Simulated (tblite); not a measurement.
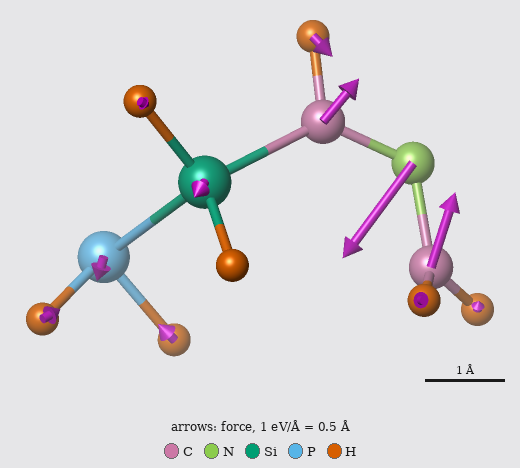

Starting geometry of C2H7NPSi (multiplicity 2) with the computed forces as purple arrows. The picture is a ball-and-stick view, seen at a tilt.

The calculation used GFN2-xTB geometry optimisation, gas phase (tblite 0.8.0). 

### What follows when this structure is relaxed?

It isn't relaxed: the largest force vector, on the N atom, is 3.01 eV/Å. The final displacements have little in common with the starting forces (cosine between the two patterns 0.16). Over 99 geometry steps the energy falls by 11.0 kcal/mol. The largest move after the best rigid fit is that of an H atom, 0.69 Å. By element the largest moves are H 0.69 Å, P 0.41 Å, C 0.30 Å, N 0.25 Å, Si 0.19 Å. Among the contacts that change: C–N 1.357 → 1.277 Å, H–P 1.419 → 1.383 Å, C–H 1.107 → 1.082 Å, H–Si 1.481 → 1.464 Å. Bond angles that change, for instance: C–N–C 120.0° → 134.1°, Si–C–H 112.5° → 119.4°, N–C–Si 130.7° → 125.8°. Among other motions, groups turn about C–Si by about 40°, C–N by about 25°, C–N by about 25°.

Time and hardware: the GFN2-xTB geometry optimisation behind this (12 atoms in its input) took 0.45 s of wall time on one thread of Arm Neoverse V2, with a peak memory of 0.18 GiB. The host was shared, so the time is rough.
